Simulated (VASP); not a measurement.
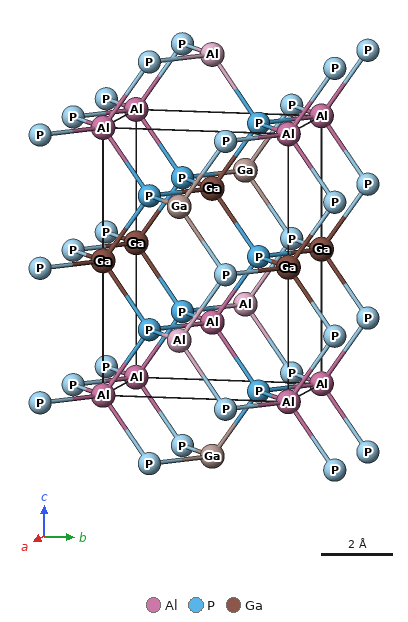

The structure as given in the input (ball-and-stick view of the cell of the calculation, seen slightly off an axis; neighbours outside the cell are drawn fainter). Near neighbours in the crystal (not all of them lie inside the picture): Al has 4 P at 2.36 to 2.37 Å; P has 3 Al at 2.37 Å and 1 Ga at 2.36 to 2.37 Å; P has 1 Al at 2.36 to 2.37 Å and 3 Ga at 2.36 to 2.37 Å; Ga has 4 P at 2.36 to 2.37 Å.

# AlGaP$_{2}$: potential calculation (part 1 of 2)

AlGaP$_{2}$ (interface cell, 8 atoms in the cell), computed with Kohn-Sham DFT of a periodic cell, LDA, VASP PAW LDA potentials, recommended, no spin polarisation (VASP 6.6.1).

INCAR:
```
SYSTEM = AlGaP2
PREC = Accurate
ENCUT = 220
EDIFF = 1E-6
ISMEAR = 0
SIGMA = 0.05
LREAL = .False.
LASPH = .True.
NELM = 60
ALGO = Normal
ISIF = 2
LWAVE = .False.
LCHARG = .True.
GGA = CA
LVHAR = .True.
KPAR = 2
```

KPOINTS:
```
Automatic mesh
0
Gamma
  3 2 2
  0 0 0
```

POSCAR:
```
AlGaP2
1.0
    3.8624266839      0.0000000000      0.0000000000
    0.0000000000      5.4622962000      0.0000000000
    0.0000000000      0.0000000000      7.7248922850
Al P Ga
2 4 2
Direct
    0.0000000000      0.0000000000      0.0000000000
    0.5000000000      0.5000000000      0.2510744826
    0.0000000000      0.2500000000      0.2510744826
    0.5000000000      0.7500000000      0.0000000000
    0.0000000000      0.2500000000      0.7510744826
    0.5000000000      0.7500000000      0.5021489652
    0.0000000000      0.0000000000      0.5021489652
    0.5000000000      0.5000000000      0.7510744826
```

Run on 2 threads of Intel Xeon @ 2.90GHz (Ice Lake), 64 GiB of memory available, shared host.

Launched with:
```bash
cat potpaw_LDA.64/Al/POTCAR potpaw_LDA.64/P/POTCAR potpaw_LDA.64/Ga_d/POTCAR > POTCAR
mpirun -np 2 vasp_std > vasp.out
```

OSZICAR:
```
N       E                     dE             d eps       ncg     rms          rms(c)
DAV:   1     0.232907386510E+03    0.23291E+03   -0.14485E+04   496   0.105E+03
DAV:   2    -0.158374692833E+02   -0.24874E+03   -0.24300E+03   588   0.281E+02
DAV:   3    -0.435441180585E+02   -0.27707E+02   -0.26841E+02   573   0.859E+01
DAV:   4    -0.445024693558E+02   -0.95835E+00   -0.95506E+00   659   0.177E+01
DAV:   5    -0.445235382721E+02   -0.21069E-01   -0.21059E-01   590   0.232E+00    0.111E+01
DAV:   6    -0.431129321042E+02    0.14106E+01   -0.28573E+00   721   0.172E+01    0.707E+00
DAV:   7    -0.428992321750E+02    0.21370E+00   -0.14255E+00   588   0.525E+00    0.234E+00
DAV:   8    -0.428799773994E+02    0.19255E-01   -0.18993E-01   651   0.411E+00    0.656E-01
DAV:   9    -0.428796780557E+02    0.29934E-03   -0.12663E-02   674   0.134E+00    0.178E-01
DAV:  10    -0.428796356244E+02    0.42431E-04   -0.11894E-03   602   0.285E-01    0.612E-02
DAV:  11    -0.428796665186E+02   -0.30894E-04   -0.18100E-04   722   0.185E-01    0.382E-02
DAV:  12    -0.428796670339E+02   -0.51532E-06   -0.28375E-05   602   0.952E-02    0.169E-02
DAV:  13    -0.428796685426E+02   -0.15086E-05   -0.88019E-06   594   0.400E-02    0.548E-03
DAV:  14    -0.428796685095E+02    0.33076E-07   -0.23231E-06   452   0.354E-02
   1 F= -.42879669E+02 E0= -.42879669E+02  d E =-.223517E-13
```

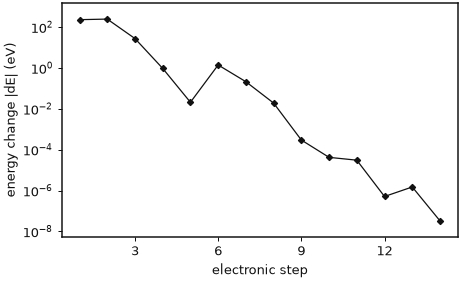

Convergence of the self-consistent field: energy change |dE| against the electronic step. It takes 14 electronic steps. The density is held fixed in the first few steps, and dE rises again when its update begins.

Parts of OUTCAR:
```
SYSTEM = AlGaP2
   PREC = Accurate
   ENCUT = 220
   EDIFF = 1E-6
   ISMEAR = 0
   LREAL = .False.
   LASPH = .True.
   NELM = 60
   ISIF = 2
   GGA = CA

 ion  position               nearest neighbor table
   1  0.000  0.000  0.000-   5 2.36   4 2.37   4 2.37   3 2.37
   2  0.500  0.500  0.251-   3 2.37   3 2.37   6 2.37   4 2.37
   3  0.000  0.250  0.251-   2 2.37   2 2.37   7 2.37   1 2.37
   4  0.500  0.750  0.000-   8 2.36   1 2.37   1 2.37   2 2.37
   5  0.000  0.250  0.751-   1 2.36   7 2.36   8 2.37   8 2.37
   6  0.500  0.750  0.502-   8 2.36   7 2.37   7 2.37   2 2.37
   7  0.000  0.000  0.502-   5 2.36   6 2.37   6 2.37   3 2.37
   8  0.500  0.500  0.751-   4 2.36   6 2.36   5 2.37   5 2.37

  LATTYP: Found a simple orthorhombic cell.
 ALAT       =     3.8624266839
 B/A-ratio  =     1.4142135624
 C/A-ratio  =     2.0000100758

  Lattice vectors:

 A1 = (   3.8624266839,   0.0000000000,   0.0000000000)
 A2 = (   0.0000000000,   5.4622962000,   0.0000000000)
 A3 = (   0.0000000000,   0.0000000000,   7.7248922850)

Analysis of symmetry for initial positions (statically):
=====================================================================
 Subroutine PRICEL returns:
 Original cell was already a primitive cell.

 Routine SETGRP: Setting up the symmetry group for a
 simple orthorhombic supercell.

 Subroutine GETGRP returns: Found  2 space group operations
 (whereof  2 operations were pure point group operations)
 out of a pool of  8 trial point group operations.

The static configuration has the point symmetry C_1h.

Analysis of symmetry for dynamics (positions and initial velocities):
=====================================================================
 Subroutine PRICEL returns:
 Original cell was already a primitive cell.

 Routine SETGRP: Setting up the symmetry group for a
 simple orthorhombic supercell.

 Subroutine GETGRP returns: Found  2 space group operations
 (whereof  2 operations were pure point group operations)
 out of a pool of  8 trial point group operations.

The dynamic configuration has the point symmetry C_1h.

 Subroutine INISYM returns: Found  2 space group operations
 (whereof  2 operations are pure point group operations),
 and found     1 'primitive' translations

----------------------------------------------------------------------------------------

                                     Primitive cell

  volume of cell :     162.9776

  direct lattice vectors                    reciprocal lattice vectors
     3.862426684  0.000000000  0.000000000     0.258904591  0.000000000  0.000000000
     0.000000000  5.462296200  0.000000000     0.000000000  0.183073192  0.000000000
     0.000000000  0.000000000  7.724892285     0.000000000  0.000000000  0.129451643

  length of vectors
     3.862426684  5.462296200  7.724892285     0.258904591  0.183073192  0.129451643

  position of ions in fractional coordinates (direct lattice)
     0.000000000  0.000000000  0.000000000
     0.500000000  0.500000000  0.251074483
     0.000000000  0.250000000  0.251074483
     0.500000000  0.750000000  0.000000000
     0.000000000  0.250000000  0.751074483
     0.500000000  0.750000000  0.502148965
     0.000000000  0.000000000  0.502148965
     0.500000000  0.500000000  0.751074483

  ion indices of the primitive-cell ions
   primitive index   ion index
                 1           1
                 2           2
                 3           3
                 4           4
                 5           5
                 6           6
                 7           7
                 8           8

----------------------------------------------------------------------------------------

 KPOINTS: Automatic mesh

Automatic generation of k-mesh.
 Grid dimensions read from file:
 generate k-points for:    3    2    2

 Generating k-lattice:

  Cartesian coordinates                     Fractional coordinates (reciprocal lattice)
     0.086301530  0.000000000  0.000000000     0.333333333  0.000000000  0.000000000
     0.000000000  0.091536596  0.000000000     0.000000000  0.500000000  0.000000000
     0.000000000  0.000000000  0.064725822     0.000000000  0.000000000  0.500000000

  Length of vectors
     0.086301530  0.091536596  0.064725822

  Shift w.r.t. Gamma in fractional coordinates (k-lattice)
     0.000000000  0.000000000  0.000000000

 Subroutine IBZKPT returns following result:
 ===========================================

 Found      8 irreducible k-points:

 Following reciprocal coordinates:
            Coordinates               Weight
  0.000000  0.000000  0.000000      1.000000
  0.333333  0.000000  0.000000      2.000000
  0.000000  0.500000  0.000000      1.000000
  0.333333  0.500000  0.000000      2.000000
  0.000000  0.000000  0.500000      1.000000
  0.333333  0.000000  0.500000      2.000000
  0.000000  0.500000  0.500000      1.000000
  0.333333  0.500000  0.500000      2.000000
   k-points           NKPTS =      8   k-points in BZ     NKDIM =      8   number of bands    NBANDS=     31
   number of dos      NEDOS =    301   number of ions     NIONS =      8
   total plane-waves  NPLWV =  22400
   dimension x,y,z NGX =    20 NGY =   28 NGZ =   40
   dimension x,y,z NGXF=    40 NGYF=   56 NGZF=   80
   ions per type =               2   4   2
   NGX,Y,Z   is equivalent  to a cutoff of   8.61,  8.52,  8.61 a.u.
   NGXF,Y,Z  is equivalent  to a cutoff of  17.22, 17.04, 17.22 a.u.
 SYSTEM =  AlGaP2
   PREC   = accura    normal or accurate (medium, high low for compatibility)
   ISTART =      0    job   : 0-new  1-cont  2-samecut
   ICHARG =      2    charge: 1-file 2-atom 10-const
   ISPIN  =      1    spin polarized calculation?
   LNONCOLLINEAR =      F non collinear calculations
   LSORBIT =      F    spin-orbit coupling
   LASPH  =      T    aspherical Exc in radial PAW
   ENCUT  =  220.0 eV  16.17 Ry    4.02 a.u.   4.67  6.61  9.34*2*pi/ulx,y,z
   NELM   =     60;   NELMIN=  2; NELMDL= -5     # of ELM steps
   EDIFF  = 0.1E-05   stopping-criterion for ELM
   LREAL  =      F    real-space projection
   EDIFFG = 0.1E-04   stopping-criterion for IOM
   NSW    =      0    number of steps for IOM
   IBRION =     -1    ionic relax: 0-MD 1-quasi-New 2-CG
   NFREE  =      0    steps in history (QN), initial steepest desc. (CG)
   ISIF   =      2    stress and relaxation
   ISYM   =      2    0-nonsym 1-usesym 2-fastsym
   POTIM  = 0.5000    time-step for ionic-motion
   TEBEG  =    0.0;   TEEND  =   0.0 temperature during run
   PSTRESS=    0.0 pullay stress
   NELECT =      52.0000    total number of electrons
   NUPDOWN=      -1.0000    fix difference up-down
   EMIN   =  10.00;   EMAX   =-10.00  energy-range for DOS
   EFERMI =   0.00;   METHOD = LEGACY
   ISMEAR =     0;   SIGMA  =   0.05  broadening in eV -4-tet -1-fermi 0-gaus
   EFERMI_NEDOS =   21; number of points for ismear=-14 and -15
   IALGO  =     38    algorithm
   IMIX   =      4    mixing-type and parameters
     AMIX     =   0.40;   BMIX     =  1.00
     AMIX_MAG =   1.60;   BMIX_MAG =  1.00
  volume/ion in A,a.u.               =      20.37       137.48
  Fermi-wavevector in a.u.,A,eV,Ry     =   1.118665  2.113970 17.026479  1.251411
  Thomas-Fermi vector in A             =   2.255298
   LORBIT       =      0    0 simple, 1 ext, 2 COOP (PROOUT), +10 PAW based schemes
   GGA     = CA    functional components
   LHFCALC =     F    Hartree Fock is set to
   AEXX    =    0.0000 exact exchange contribution
   IVDW    =     0    specifies the selected vdW correction
   LEPSILON=     F    determine dielectric tensor
   LRPA    =     F    only Hartree local field effects (RPA)
 non-spin polarized calculation
 Gauss-broadening in eV      SIGMA  =   0.05
  energy-cutoff  :      220.00
  volume of cell :      162.98
 maximum number of plane-waves:      1223
 NGX is ok and might be reduce to    20
   NGX =  9   NGY = 13   NGZ = 19

 number of electron      51.9999863 magnetization

 Free energy of the ion-electron system (eV)
  ---------------------------------------------------
  ext. energy  EPLUGINS =         0.00000000
  ---------------------------------------------------
  free energy    TOTEN  =       -42.87966851 eV

  energy without entropy =      -42.87966851  energy(sigma->0) =      -42.87966851

 E-fermi :   4.7365     XC(G=0):  -9.7829     alpha+bet :-11.1273

 val. band max:        4.4842819077   @ k =   0.0000   0.0000   0.0000
 cond. band min:       5.9093719209   @ k =   0.0000   0.0000   0.0000
 fundamental gap:      1.4250900132
 Fermi energy:         4.7365038806

 k-point     1 :       0.0000    0.0000    0.0000
  band No.  band energies     occupation
      1     -10.3582      2.00000
      2     -10.3116      2.00000
      3     -10.3043      2.00000
      4     -10.2787      2.00000
      5     -10.2608      2.00000
      6     -10.2356      2.00000
      7     -10.2224      2.00000
      8     -10.2045      2.00000
      9     -10.1911      2.00000
     10     -10.1845      2.00000
     11      -7.5517      2.00000
     12      -5.8116      2.00000
     13      -5.7762      2.00000
     14      -4.8511      2.00000
     15      -1.7614      2.00000
     16      -0.4609      2.00000
     17      -0.3142      2.00000
     18       1.2957      2.00000
     19       1.3039      2.00000
     20       2.0626      2.00000
     21       2.0650      2.00000
     22       3.4322      2.00000
     23       3.4443      2.00000
     24       4.4556      2.00000
     25       4.4713      2.00000
     26       4.4843      2.00000
     27       5.9094      0.00000
     28       6.4207      0.00000
     29       6.7088      0.00000
     30       7.8536      0.00000
     31       7.9284      0.00000
```

Run time: the VASP run behind this (8 atoms in its input) took 6.7 s of wall time on 2 MPI ranks of Intel Xeon Platinum 8375C (Ice Lake). The machine was shared with other jobs, which can slow a run.
